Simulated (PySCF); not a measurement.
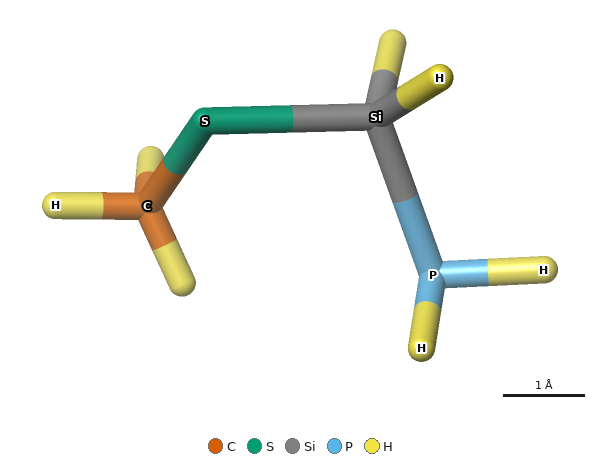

**Figure 1.** The structure (stick view, seen at a tilt). Bond lengths as drawn: C–H 1.05 to 1.15 Å, C–S 1.83 Å, H–P 1.38 to 1.41 Å, H–Si 1.43 to 1.44 Å, P–Si 2.24 Å and S–Si 2.17 Å.

Excited-state calculation, with input and output: CH7PSSi

CH7PSSi, SMILES CS[SiH2]P, computed with TDDFT CAM-B3LYP/def2-SVPD, vertical, gas phase, core orbitals frozen in the response (PySCF 2.14.0).

The geometry comes from this level: GFN2-xTB, normal-mode sample at 300 K. It belongs to a series of runs on one base structure; here: normal-mode sample 0 at 300 K.

The program's output:
```
coarse grid: 10304 points
cycle   1  E = -1070.8667132624  dE =  3.740e-02  |g| = 2.369e-01  |ddm| = 3.737e+00
cycle   2  E = -1070.8800567807  dE = -1.334e-02  |g| = 1.677e-01  |ddm| = 7.145e-01
cycle   3  E = -1070.8890259589  dE = -8.969e-03  |g| = 2.753e-02  |ddm| = 3.150e-01
cycle   4  E = -1070.8892997185  dE = -2.738e-04  |g| = 7.538e-03  |ddm| = 6.389e-02
cycle   5  E = -1070.8893223299  dE = -2.261e-05  |g| = 1.679e-03  |ddm| = 2.007e-02
cycle   6  E = -1070.8893234694  dE = -1.140e-06  |g| = 6.755e-04  |ddm| = 4.350e-03
final grid: 84416 points
cycle   7  E = -1071.0066422694  dE = -9.745e-06  |g| = 1.989e-03  |ddm| = 2.720e-02
cycle   8  E = -1071.0066423214  dE = -5.199e-08  |g| = 2.005e-03  |ddm| = 6.093e-03
cycle   9  E = -1071.0066433745  dE = -1.053e-06  |g| = 1.134e-04  |ddm| = 2.449e-03
cycle  10  E = -1071.0066433798  dE = -5.329e-09  |g| = 4.528e-05  |ddm| = 3.642e-04
cycle  11  E = -1071.0066433807  dE = -8.490e-10  |g| = 8.770e-06  |ddm| = 1.238e-04
```

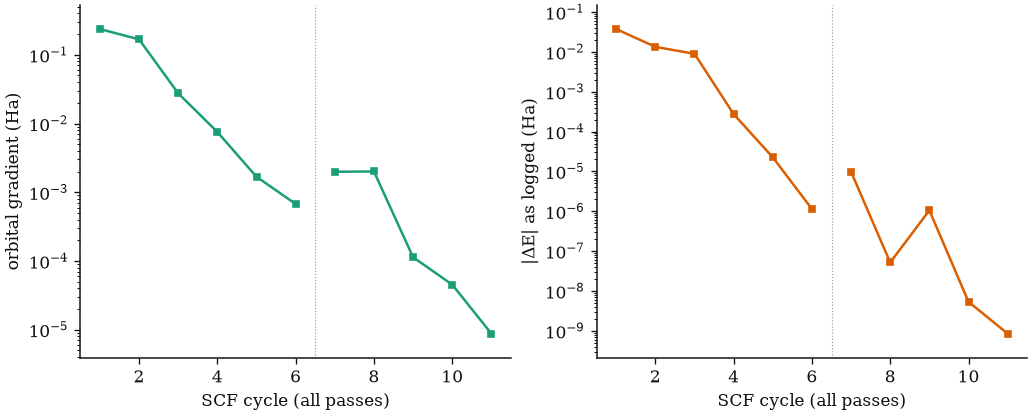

**Figure 2.** Convergence of the self-consistent field: orbital gradient and size of the energy change against the SCF cycle. The dotted line marks the change from a coarse to the final integration grid. The first 6 cycles use a coarse grid, the final grid takes over at cycle 7, and the field converges after 11 cycles in all.

```
converged SCF energy = -1071.0066433807

Static polarisability (au): isotropic 89.415, principal 73.542 90.290 104.412

Singlet excitations
state   eV       nm        f      main configurations
  1   5.3474    231.9   0.01198   H->L 0.84
  2   5.5872    221.9   0.00476   H->L+1 0.65, H-1->L 0.18
  3   5.8248    212.9   0.00301   H-1->L 0.49, H-1->L+1 0.25, H->L+1 0.12
  4   6.2099    199.7   0.04699   H-1->L+1 0.43, H-1->L 0.16, H->L+3 0.10
  5   6.4986    190.8   0.03384   H->L+2 0.76

Triplet excitations (Tamm-Dancoff, eV): 4.9721 5.0959
```

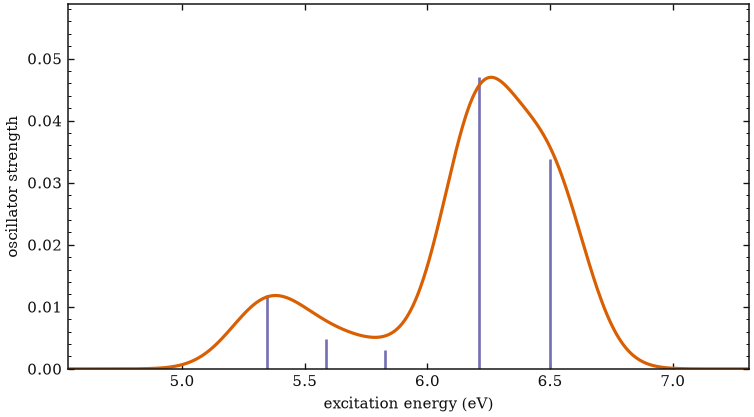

**Figure 3.** Computed excitations as sticks (degenerate states added up, dark ones marked on the axis), with a Gaussian envelope of 0.35 eV full width at half maximum, scaled to the tallest. Of the 5 states the lowest lies at 5.35 eV (f = 0.012); the strongest line is at 6.21 eV, or 200 nm (f = 0.047).

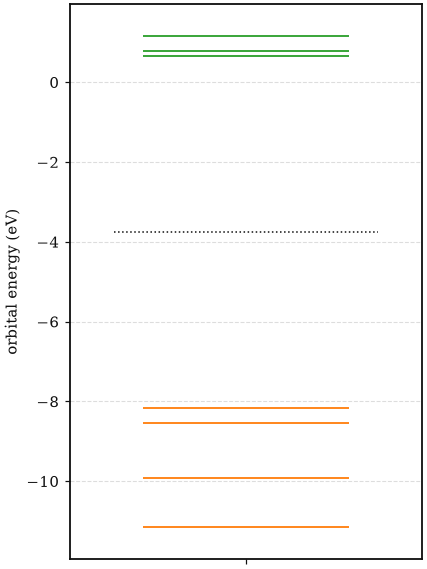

**Figure 4.** Orbital energies near the frontier; the dotted line parts filled from empty levels, and levels within 0.02 eV of each other stand side by side. Highest filled −8.16 eV, lowest empty 0.66 eV, 8.82 eV apart.

This output came from the following input.

Input file:
```
{"job": {"kind": "uv", "xc": "CAM-B3LYP", "basis": "def2-SVPD", "nstates": 5, "ntriplets": 2}, "charge": 0, "multiplicity": 1}
C     -1.725742    -1.098515     0.014961
S     -1.495524     0.411840     1.030915
Si     0.353100     1.287000     0.314600
P      1.826265    -0.301626    -0.251113
H     -1.990100    -0.766515    -1.018531
H     -2.730818    -1.539647     0.343852
H     -0.913053    -1.759052     0.041464
H      0.891193     2.280224     1.204711
H      0.072721     1.952439    -0.919930
H      2.156643    -0.936354     0.964877
H      3.028618     0.367514    -0.379154
```

The first line tells a small driver script what to run in PySCF; the rest is the geometry in Å.

Summary:

| quantity | value |
| --- | --- |
| outcome | converged |
| total energy | −1071.006643 hartree |
| HOMO | −8.16 eV |
| LUMO | 0.66 eV |
| dipole moment | 0.73 D |
| mean polarisability | 89.42 a.u. |
| lowest singlet excitation | 5.35 eV |
| hardware | 1 CPU thread, shared host |
| wall time | 11 s |
| peak memory | 0.71 GiB |
